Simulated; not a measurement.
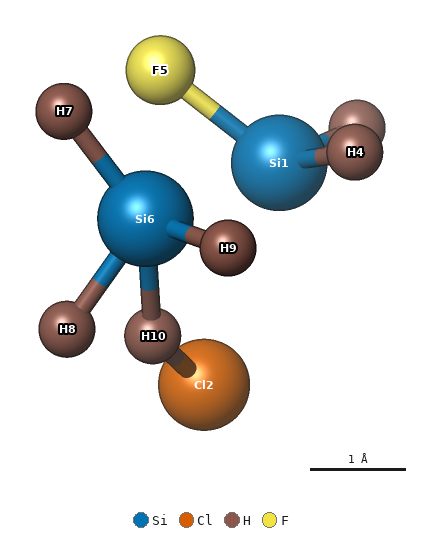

*The input geometry (ball-and-stick view, seen at a tilt; atoms are numbered from 1 in the order of the input).*

Bond lengths as drawn: Cl–H 1.48 Å, F–Si 1.59 Å and H–Si 1.46 to 1.58 Å.

# Si$_{2}$H$_{6}$ClF: geometry relaxation (part 1 of 2)

The run: geometry relaxation of Si$_{2}$H$_{6}$ClF. Method and program: RKS LDA/def2-SVP.

The input holds or restrains some coordinates. It belongs to a series of runs on one base structure; here: pulled along the bonds that form and break, towards end B. Figures and captions count atoms from 1; the log counts them from 0 in places.

## Input
```yaml
crystal:
  periodic: [false, false, false]
  atoms:
    - { symbol: Si, position_ang: [0.0, 0.0, 0.0] }
    - { symbol: Cl, position_ang: [0.0, 0.0, 2.48] }
    - { symbol: H, position_ang: [1.3768, 0.0, -0.4862] }
    - { symbol: H, position_ang: [-0.6877, 1.1914, -0.4862] }
    - { symbol: F, position_ang: [-0.7489, -1.2974, -0.5295] }
    - { symbol: Si, position_ang: [-2.3914, 0.0, 0.7946] }
    - { symbol: H, position_ang: [-3.1794, -0.9102, -0.0313] }
    - { symbol: H, position_ang: [-2.4426, -0.4389, 2.1861] }
    - { symbol: H, position_ang: [-2.9397, 1.3491, 0.69] }
    - { symbol: H, position_ang: [-1.4147, 0.0, 2.0335] }
basis:
  gaussian: { orbitals: def2-SVP }
hamiltonian:
  xc: lda
relax:
  f_tol: 0.15
  max_steps: 25
  restrain:
    - { distance: [0, 5], at: 2.22, k: 30.0 }
    - { distance: [9, 1], at: 1.37, k: 30.0 }
    - { distance: [0, 1], at: 3.33, k: 30.0 }
    - { distance: [9, 5], at: 2.66, k: 30.0 }
```

Launch command:
```bash
dft run input.yaml --threads 2 --pin off --max-ram 3072MiB --backend cpu --events-out ev --progress --plain --runs-dir out
```

## Output
```
The last accepted step is kept in [file] (removed where the run ends without a failure and the disk answers)
Engine: dft, aarch64-unknown-linux-gnu
Functional definition: SPW92
  exchange = slater_x
  correlation = pw_c
1083 factors; their error is unknown
mean field evaluation 1: about -30953.2103 eV, gradient 3.3e1 eV
mean field evaluation 2: about -30940.9802 eV, gradient 7.4e1 eV
mean field evaluation 4: about -30955.9019 eV, gradient 6.1e0 eV
mean field evaluation 8: about -30956.0277 eV, gradient 2.2e-1 eV
mean field evaluation 16: about -30955.9447 eV, gradient 1.7e-4 eV
mean field -30955.94472082 eV, -1137.6099857973 hartree, gradient 7.0e-5 eV, S^2 0.000000; 0 other end points of the search recorded, 0 dependent functions left out
the calculation of the forces begins
reference -30955.94475291 eV, -1137.6099869765 hartree; 30, 30 occupied and 68, 68 virtual orbitals, 1083 factors
relax step   1: F+E_penalty+E_count = -30955.94472082 eV  Δ(F+E_penalty+E_count) = +0.000e0 eV  max|allowed force component| = 3.136e0 eV/Å  E_restraint = 29.95421223 eV  max|allowed force component, restraints' pulls added| = 3.095e1 eV/Å  Δτ_max = 0.0000 Å  (28 SCF iters, accepted)
  distance Si 0 - Si 5 = 2.5200 Å
  distance H 9 - Cl 1 = 1.4835 Å
  distance Si 0 - Cl 1 = 2.4800 Å
  distance H 9 - Si 5 = 1.5776 Å
these checks for a lower state are left out or cut short: starts, cluster_reference, orbital_swaps, neighbouring_geometries, increment
1083 factors; their error is unknown
mean field -30956.50789048 eV, -1137.6306819005 hartree, gradient 9.7e-6 eV, S^2 0.000000; 0 other end points of the search recorded, 0 dependent functions left out
[... from here on the field's lines of each further geometry are left out, up to the last ...]
relax step   2: F+E_penalty+E_count = -30956.50789048 eV  Δ(F+E_penalty+E_count) = -5.632e-1 eV  max|allowed force component| = 3.129e0 eV/Å  E_restraint = 14.10490899 eV  max|allowed force component, restraints' pulls added| = 1.893e1 eV/Å  Δτ_max = 0.1947 Å  (34 SCF iters, accepted)
relax step   3: F+E_penalty+E_count = -30956.54227072 eV  Δ(F+E_penalty+E_count) = -3.438e-2 eV  max|allowed force component| = 4.283e0 eV/Å  E_restraint = 5.07730917 eV  max|allowed force component, restraints' pulls added| = 1.097e1 eV/Å  Δτ_max = 0.1947 Å  (33 SCF iters, accepted)
relax step   4: F+E_penalty+E_count = -30956.96149612 eV  Δ(F+E_penalty+E_count) = -4.192e-1 eV  max|allowed force component| = 4.634e0 eV/Å  E_restraint = 1.02655256 eV  max|allowed force component, restraints' pulls added| = 4.731e0 eV/Å  Δτ_max = 0.1945 Å  (29 SCF iters, accepted)
relax step   5: F+E_penalty+E_count = -30958.02441579 eV  Δ(F+E_penalty+E_count) = -1.063e0 eV  max|allowed force component| = 3.391e0 eV/Å  E_restraint = 0.09522577 eV  max|allowed force component, restraints' pulls added| = 1.821e0 eV/Å  Δτ_max = 0.1910 Å  (33 SCF iters, accepted)
relax step   6: F+E_penalty+E_count = -30958.78693861 eV  Δ(F+E_penalty+E_count) = -7.625e-1 eV  max|allowed force component| = 1.458e0 eV/Å  E_restraint = 0.04143922 eV  max|allowed force component, restraints' pulls added| = 7.471e-1 eV/Å  Δτ_max = 0.1943 Å  (32 SCF iters, accepted)
relax step   7: F+E_penalty+E_count = -30959.07726661 eV  Δ(F+E_penalty+E_count) = -2.903e-1 eV  max|allowed force component| = 1.419e0 eV/Å  E_restraint = 0.02523402 eV  max|allowed force component, restraints' pulls added| = 7.932e-1 eV/Å  Δτ_max = 0.1998 Å  (28 SCF iters, accepted)
relax step   8: F+E_penalty+E_count = -30959.30825337 eV  Δ(F+E_penalty+E_count) = -2.310e-1 eV  max|allowed force component| = 1.134e0 eV/Å  E_restraint = 0.02775910 eV  max|allowed force component, restraints' pulls added| = 7.735e-1 eV/Å  Δτ_max = 0.1960 Å  (27 SCF iters, accepted)
relax step   9: F+E_penalty+E_count = -30959.42465277 eV  Δ(F+E_penalty+E_count) = -1.164e-1 eV  max|allowed force component| = 1.022e0 eV/Å  E_restraint = 0.02980365 eV  max|allowed force component, restraints' pulls added| = 2.758e-1 eV/Å  Δτ_max = 0.1999 Å  (27 SCF iters, accepted)
relax step  10: F+E_penalty+E_count = -30959.45490627 eV  Δ(F+E_penalty+E_count) = -3.025e-2 eV  max|allowed force component| = 9.139e-1 eV/Å  E_restraint = 0.02541704 eV  max|allowed force component, restraints' pulls added| = 3.938e-1 eV/Å  Δτ_max = 0.1545 Å  (26 SCF iters, accepted)
relax step  11: F+E_penalty+E_count = -30959.49627677 eV  Δ(F+E_penalty+E_count) = -4.137e-2 eV  max|allowed force component| = 1.158e0 eV/Å  E_restraint = 0.02688286 eV  max|allowed force component, restraints' pulls added| = 5.674e-1 eV/Å  Δτ_max = 0.1983 Å  (26 SCF iters, accepted)
relax step  12: F+E_penalty+E_count = -30959.52269836 eV  Δ(F+E_penalty+E_count) = -2.642e-2 eV  max|allowed force component| = 1.072e0 eV/Å  E_restraint = 0.02177442 eV  max|allowed force component, restraints' pulls added| = 4.373e-1 eV/Å  Δτ_max = 0.1937 Å  (27 SCF iters, accepted)
relax step  13: F+E_penalty+E_count = -30959.55548493 eV  Δ(F+E_penalty+E_count) = -3.279e-2 eV  max|allowed force component| = 9.542e-1 eV/Å  E_restraint = 0.02111842 eV  max|allowed force component, restraints' pulls added| = 5.183e-1 eV/Å  Δτ_max = 0.1932 Å  (27 SCF iters, accepted)
relax step  14: F+E_penalty+E_count = -30959.58871719 eV  Δ(F+E_penalty+E_count) = -3.323e-2 eV  max|allowed force component| = 1.014e0 eV/Å  E_restraint = 0.02938611 eV  max|allowed force component, restraints' pulls added| = 4.360e-1 eV/Å  Δτ_max = 0.1977 Å  (27 SCF iters, accepted)
relax step  15: F+E_penalty+E_count = -30959.63006647 eV  Δ(F+E_penalty+E_count) = -4.135e-2 eV  max|allowed force component| = 9.644e-1 eV/Å  E_restraint = 0.02818322 eV  max|allowed force component, restraints' pulls added| = 8.015e-2 eV/Å  Δτ_max = 0.1997 Å  (26 SCF iters, accepted)
relax step  16: F+E_penalty+E_count = -30959.64424527 eV  Δ(F+E_penalty+E_count) = -1.418e-2 eV  max|allowed force component| = 1.064e0 eV/Å  E_restraint = 0.02871804 eV  max|allowed force component, restraints' pulls added| = 2.964e-1 eV/Å  Δτ_max = 0.1962 Å  (26 SCF iters, accepted)
relax step  17: F+E_penalty+E_count = -30959.65367155 eV  Δ(F+E_penalty+E_count) = -9.426e-3 eV  max|allowed force component| = 1.095e0 eV/Å  E_restraint = 0.02906395 eV  max|allowed force component, restraints' pulls added| = 3.856e-1 eV/Å  Δτ_max = 0.1525 Å  (27 SCF iters, accepted)
the calculation of the forces begins
reference -30959.67030765 eV, -1137.7468985880 hartree; 30, 30 occupied and 68, 68 virtual orbitals, 1083 factors
relax step  18: F+E_penalty+E_count = -30959.67027362 eV  Δ(F+E_penalty+E_count) = -1.660e-2 eV  max|allowed force component| = 9.187e-1 eV/Å  E_restraint = 0.03032707 eV  max|allowed force component, restraints' pulls added| = 6.929e-2 eV/Å  Δτ_max = 0.0995 Å  (26 SCF iters, accepted)
```

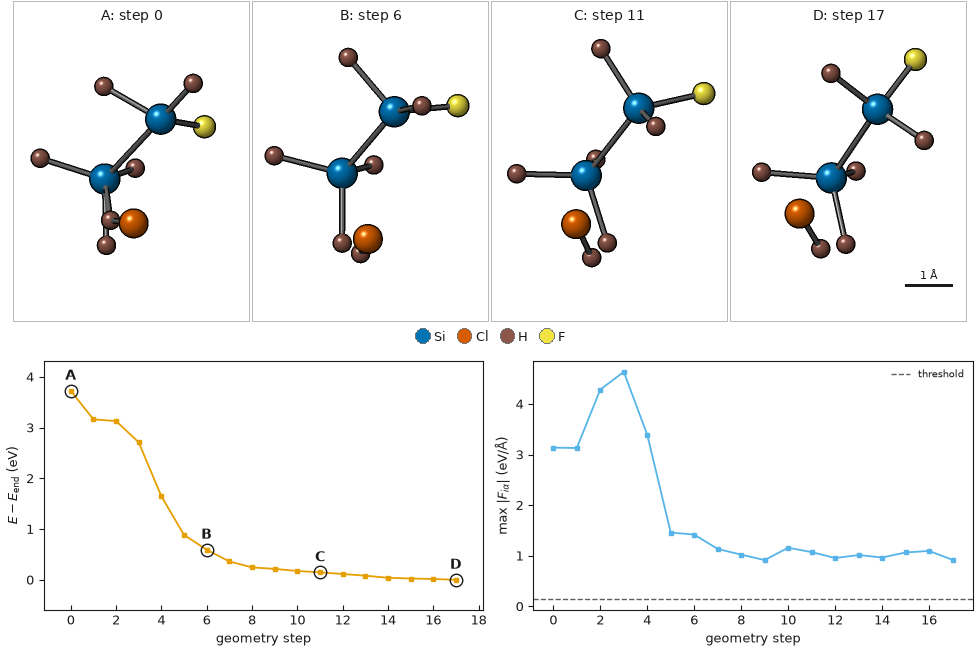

*Frames of the restrained relaxation (ball-and-stick view, seen at a tilt) above the curves, on which the letters mark them (the first geometry is step 0 here and step 1 in the log).*

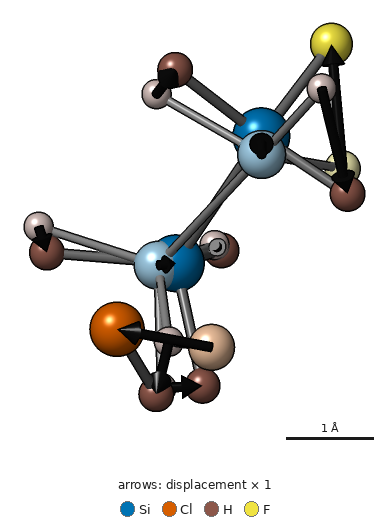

*Start (faint) and end (solid) with the displacements as black arrows, at true length (ball-and-stick view, seen at a tilt). The two geometries are laid on each other by the best rigid fit.*

F5 moves most after the best rigid fit: 1.46 Å. By element the largest moves are F 1.46 Å, H 1.42 Å, Cl 1.18 Å, Si 0.57 Å. Among the contacts that change: Si6–H10 1.578 → 2.659 Å, Si1–Si6 2.520 → 2.257 Å, Cl2–H10 1.483 → 1.344 Å, Si6–H8 1.460 → 1.520 Å. Bonds break: Si6–H10 (1.58 → 2.66 Å). Among the angles that change: H3–Si1–Si6 178.9° → 111.7°, H4–Si1–Si6 70.0° → 112.1°, F5–Si1–Si6 70.0° → 107.3°. After 17 geometry steps the energy has fallen by 3.726 eV. The largest force component goes from 3.1 to 0.92 eV/Å. (Atoms are counted from 1 in the order of the input.)

```
  distance Si 0 - Si 5 = 2.2566 Å
  distance H 9 - Cl 1 = 1.3443 Å
  distance Si 0 - Cl 1 = 3.3259 Å
  distance H 9 - Si 5 = 2.6589 Å
1083 factors; their error is unknown
mean field -30959.67027362 eV, -1137.7468973372 hartree, gradient 1.7e-5 eV, S^2 0.000000; 1 other end points of the search recorded, 0 dependent functions left out
the calculation of the forces begins
reference -30959.67030765 eV, -1137.7468985880 hartree; 30, 30 occupied and 68, 68 virtual orbitals, 1083 factors
Total energy: -30959.67030765 eV, -1137.7468985880 hartree
Atom 0 at    -0.437733    -0.169241    -0.391333 Å, force     0.918719     0.028633    -0.428847 eV/Å
Atom 1 at     0.002074     1.156844     2.626917 Å, force    -0.548241    -0.611777     0.047689 eV/Å
Atom 2 at     0.582864    -1.022161     0.311606 Å, force    -0.003317    -0.007225     0.011278 eV/Å
Atom 3 at     0.100636     1.216493    -0.611595 Å, force     0.005373     0.006311     0.016106 eV/Å
Atom 4 at    -0.705124    -0.835451    -1.857448 Å, force    -0.001763     0.018450     0.022791 eV/Å
Atom 5 at    -2.408361    -0.148947     0.708027 Å, force    -0.888633    -0.016249     0.493301 eV/Å
Atom 6 at    -3.430493    -0.991020    -0.012942 Å, force     0.003048    -0.006994     0.016077 eV/Å
Atom 7 at    -2.246332    -0.754111     2.093014 Å, force     0.004642    -0.017254     0.021618 eV/Å
Atom 8 at    -2.967891     1.232281     0.904654 Å, force    -0.011518     0.035611    -0.000099 eV/Å
Atom 9 at    -0.917240     0.209313     2.880100 Å, force     0.521690     0.570493    -0.199913 eV/Å
Dipole moment:    -0.118968    -0.008896     0.337720 e Å
```

## Trajectory as extended XYZ (Å, eV, eV/Å), 18 frames, from step=1 to step=18
```
10
Properties=species:S:1:pos:R:3:forces:R:3 step=1 energy=-30955.94472
Si    0.0000    0.0000    0.0000   -2.4166   1.4485   1.7918
Cl    0.0000    0.0000    2.4800    3.1365   0.4087   0.8132
H     1.3768    0.0000   -0.4862    0.9188  -0.4395   0.3879
H    -0.6877    1.1914   -0.4862    0.7058   1.2309  -0.8067
F    -0.7489   -1.2974   -0.5295    0.7387  -2.6795  -1.8574
Si   -2.3914    0.0000    0.7946   -1.1376   0.7459  -2.6138
H    -3.1794   -0.9102   -0.0313   -0.5769  -0.6306  -0.1249
H    -2.4426   -0.4389    2.1861   -1.4906  -0.5199   1.5927
H    -2.9397    1.3491    0.6900   -0.6666   0.8312   0.3181
H    -1.4147    0.0000    2.0335    0.7884  -0.3957   0.4991
10
Properties=species:S:1:pos:R:3:forces:R:3 step=2 energy=-30956.50789
Si   -0.0733    0.0151   -0.1075   -0.8620   0.8260   2.2011
Cl    0.0380    0.0044    2.6587    1.0224   0.3624   0.3339
H     1.3773   -0.0046   -0.4806    0.0953  -0.2489   0.5441
H    -0.6914    1.2154   -0.5046    0.3147   2.2033  -1.8218
F    -0.7508   -1.3370   -0.5587    0.3318  -3.1287  -2.3468
Si   -2.4295    0.0059    0.6471    1.6096   0.8397   2.1338
H    -3.1981   -0.9280   -0.0472   -1.4730  -1.4597  -1.0817
H    -2.4552   -0.4340    2.1685   -0.7205   0.0643  -0.4259
H    -2.9502    1.3617    0.6887   -0.6946   0.9265   0.0177
H    -1.2945   -0.0049    2.1866    0.3763  -0.3849   0.4456
10
Properties=species:S:1:pos:R:3:forces:R:3 step=3 energy=-30956.54227
Si   -0.1486    0.0217   -0.1965    0.6098   0.3729   2.4270
Cl    0.0637    0.0071    2.8036    1.0444   0.2732   0.2268
H     1.3683   -0.0057   -0.4711   -0.6565  -0.1645   0.6065
H    -0.6909    1.2503   -0.5387    0.1207   2.7353  -2.2973
F    -0.7504   -1.3798   -0.5940    0.2263  -3.1888  -2.4477
Si   -2.4339    0.0185    0.5237    1.9186   0.9065   4.2831
H    -3.2210   -0.9500   -0.0658   -1.7274  -1.6916  -1.3195
H    -2.4573   -0.4288    2.1473   -0.4065   0.2714  -1.3514
H    -2.9582    1.3730    0.6863   -0.6256   0.7800  -0.1936
H    -1.1995   -0.0123    2.3563   -0.5038  -0.2944   0.0661
```

Cost: the LDA/def2-SVP relaxation behind this (10 atoms in its input) took 22 s of wall time on 2 threads of Arm Neoverse V1, with a peak memory of 0.13 GiB. The host was shared, so the time is rough. The program was a development build.
